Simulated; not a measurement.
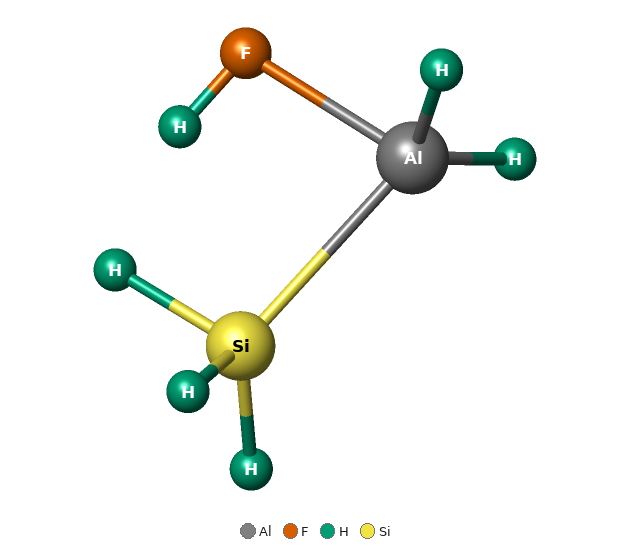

Harmonic vibrations computed with RKS PBE0-D4/def2-TZVP at a stationary point of the same level.

> Minimum or transition state?

A minimum: no imaginary frequency, and the lowest mode lies at 138 cm⁻¹.

> List the wavenumbers.

21 modes: 138, 203, 267, 300, 380, 417, 475, 520, 615, 678, 745, 827, 920, 936, 994, 1921, 1932, 1934, 2211, 2222, 3340 cm⁻¹.

The PBE0-D4/def2-TZVP vibrational analysis behind this (9 atoms in its input) took 2.2 min of wall time on 2 threads of Intel Xeon Platinum 8259CL. The host was shared, so the time is rough. The program was a development build.
